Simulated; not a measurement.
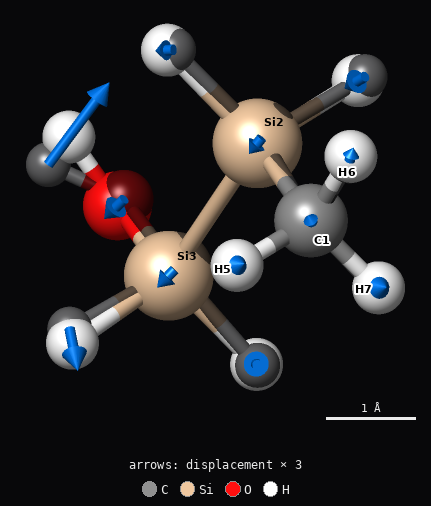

This is a relaxation of CH$_{8}$OSi$_{2}$ (coarse preliminary run). The starting structure is drawn faded, the final one solid; blue arrows show the displacements, magnified 3 times. The two geometries are superimposed by the best rigid fit.

A ball-and-stick model, seen from a free direction.

The start comes from a force field.

These are results of RKS PBE-D4/def2-SVP, not measurements. Settings: force threshold 0.03 eV/Å; at most 200 steps.

Which element moves most?

Answer. Hydrogen: up to 0.39 Å, against 0.13 Å for oxygen.

What did the optimiser do to the structure, and how much energy did it gain?

Answer. The energy falls by 0.221 eV in 9 geometry steps. Largest force component: 1.8 eV/Å at the start, 0.013 eV/Å at the end. The forces were under the threshold at step 6 (counted from 0), but the run went on from there. The largest move after the best rigid fit is that of an H atom, 0.39 Å. By element the largest moves are H 0.39 Å, O 0.13 Å, Si 0.09 Å, C 0.05 Å. Near-neighbour distances that change, for instance: O–Si 1.639 → 1.692 Å, H–Si 1.466 → 1.512 Å, C–H 1.064 → 1.109 Å, H–O 0.945 → 0.973 Å. Among the angles between lasting bonds that change: O–Si–H 112.3° → 105.4°, O–Si–H 105.7° → 112.2°, H–C–H 112.3° → 108.1°. Among other motions, groups turn about O–Si by about 35°. The run took 11 s on 4 threads of Arm Neoverse V2, with other jobs on the host.
